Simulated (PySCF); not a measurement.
Run report: C$_{2}$H$_{9}$BO$_{2}$Si, excited-state calculation

The run: excited-state calculation of C$_{2}$H$_{9}$BO$_{2}$Si. Method and program: TDDFT B97-2/def2-SVPD, vertical, gas phase, core orbitals frozen in the response (PySCF 2.14.0).

Some settings of this run were made unusual or wrong on purpose. The geometry comes from this level: GFN2-xTB.

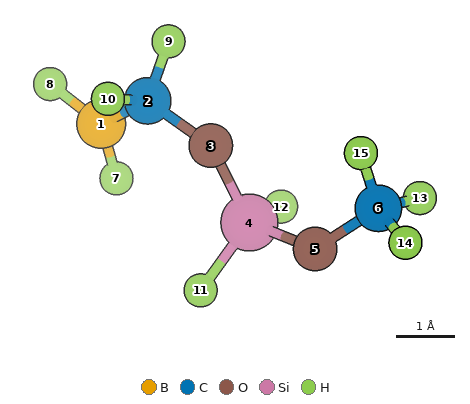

**Figure 1.** The input geometry (ball-and-stick view, seen at a tilt; atoms are numbered from 1 in the order of the input). Bond lengths as drawn: B–C 1.56 Å, B–H 1.16 to 1.17 Å, C–H 1.09 to 1.10 Å, C–O 1.39 to 1.41 Å, H–Si 1.46 to 1.47 Å and O–Si 1.62 Å.

Input file:
```
{"job": {"kind": "uv", "xc": "B97-2", "basis": "def2-SVPD", "nstates": 25, "ntriplets": 5, "tda": false, "scf": {"aux": "cc-pvdz-ri", "max_cycle": 68}}, "charge": 0, "multiplicity": 1}
B      2.785702    -0.214635    -0.265150
C      1.697364     0.901186    -0.365291
O      0.338720     0.545940    -0.431617
Si    -0.422206    -0.879748    -0.438598
O     -1.987985    -0.574131    -0.691745
C     -2.862319     0.239685     0.028113
H      2.504226    -1.344648    -0.270079
H      3.898448     0.130542    -0.187138
H      1.802539     1.601257     0.478157
H      1.906991     1.514766    -1.256372
H     -0.156929    -1.702980    -1.609506
H     -0.199141    -1.568224     0.839196
H     -3.047027    -0.178318     1.021440
H     -3.804693     0.289423    -0.519771
H     -2.458104     1.247874     0.140792
```

The first line tells a small driver script what to run in PySCF; the rest is the geometry in Å.

Hardware: 1 CPU thread, shared host.

Command:
```bash
OMP_NUM_THREADS=1 python <driver script> task.json out
```

Log:
```
final grid: 116320 points
cycle   1  E = -545.9715263730  dE =  5.564e-01  |g| = 8.623e-01  |ddm| = 5.813e+00
cycle   2  E = -545.7026144225  dE =  2.689e-01  |g| = 1.449e+00  |ddm| = 2.495e+00
cycle   3  E = -546.1122734190  dE = -4.097e-01  |g| = 6.896e-02  |ddm| = 1.528e+00
cycle   4  E = -546.1132811216  dE = -1.008e-03  |g| = 2.289e-02  |ddm| = 1.451e-01
cycle   5  E = -546.1133957873  dE = -1.147e-04  |g| = 1.118e-02  |ddm| = 4.885e-02
cycle   6  E = -546.1134185889  dE = -2.280e-05  |g| = 2.599e-03  |ddm| = 1.316e-02
cycle   7  E = -546.1134199950  dE = -1.406e-06  |g| = 4.838e-04  |ddm| = 3.697e-03
cycle   8  E = -546.1134200457  dE = -5.075e-08  |g| = 1.494e-04  |ddm| = 9.421e-04
cycle   9  E = -546.1134200516  dE = -5.903e-09  |g| = 2.426e-05  |ddm| = 3.204e-04
cycle  10  E = -546.1134200518  dE = -1.666e-10  |g| = 4.435e-06  |ddm| = 6.194e-05
converged SCF energy = -546.1134200518

Static polarisability (au): isotropic 71.165, principal 60.501 68.169 84.824

Singlet excitations
state   eV       nm        f      main configurations
  1   5.1049    242.9   0.00554   H-2->L 0.70, H->L 0.28
  2   5.2348    236.8   0.02715   H->L 0.61, H-2->L 0.24, H-1->L 0.14
  3   5.6277    220.3   0.00178   H-1->L 0.84, H->L 0.10
  4   6.1859    200.4   0.00202   H-3->L 0.92
  5   6.4536    192.1   0.00021   H-4->L 0.84, H-5->L 0.08
  6   7.2700    170.5   0.02664   H->L+1 0.78, H->L+2 0.12
  7   7.3817    168.0   0.00828   H-5->L 0.89
  8   7.4540    166.3   0.00142   H->L+2 0.60, H-1->L+1 0.22
  9   7.6044    163.0   0.00330   H-1->L+1 0.42, H-1->L+2 0.29, H->L+2 0.15
 10   7.7069    160.9   0.01119   H-2->L+1 0.84, H-1->L+2 0.08
 11   7.8489    158.0   0.03413   H->L+3 0.54, H-1->L+2 0.19, H-1->L+1 0.13
 12   7.8901    157.1   0.02594   H-1->L+2 0.28, H->L+3 0.27, H->L+1 0.10
 13   8.0236    154.5   0.00675   H-6->L 0.92
 14   8.0929    153.2   0.01021   H-2->L+2 0.82
 15   8.1260    152.6   0.00125   H-3->L+1 0.52, H-3->L+2 0.33
 16   8.2334    150.6   0.00715   H-1->L+3 0.62, H->L+4 0.18
 17   8.2979    149.4   0.00364   H->L+4 0.59, H-1->L+3 0.14, H-1->L+4 0.08
 18   8.3825    147.9   0.02783   H-2->L+3 0.84
 19   8.3875    147.8   0.00896   H-3->L+2 0.43, H-3->L+1 0.20, H->L+5 0.14
 20   8.5071    145.7   0.00327   H->L+5 0.63
 21   8.5277    145.4   0.01717   H-1->L+4 0.75, H->L+4 0.08
 22   8.8071    140.8   0.01121   H-3->L+3 0.38, H-1->L+5 0.36
 23   8.8426    140.2   0.01210   H-2->L+4 0.42, H->L+6 0.28
 24   8.8510    140.1   0.01526   H-2->L+4 0.45, H->L+6 0.37
 25   8.8825    139.6   0.02008   H-1->L+5 0.34, H-3->L+3 0.31, H->L+6 0.09

Triplet excitations (Tamm-Dancoff, eV): 4.7559 5.0199 5.5560 5.8342 6.1930
```

Outcome:

- outcome: converged
- total energy: −546.113420 hartree
- HOMO: −7.73 eV
- LUMO: −1.68 eV
- dipole moment: 1.67 D
- mean polarisability: 71.16 a.u.
- lowest singlet excitation: 5.10 eV
- wall time: 33 s
- peak memory: 0.72 GiB

Some settings of this run were drawn to be unusual or wrong. It converged; results that depend on the unusual settings are not reference values.

Hardware: one thread of Intel Xeon Platinum 8488C. The machine was shared with other jobs.
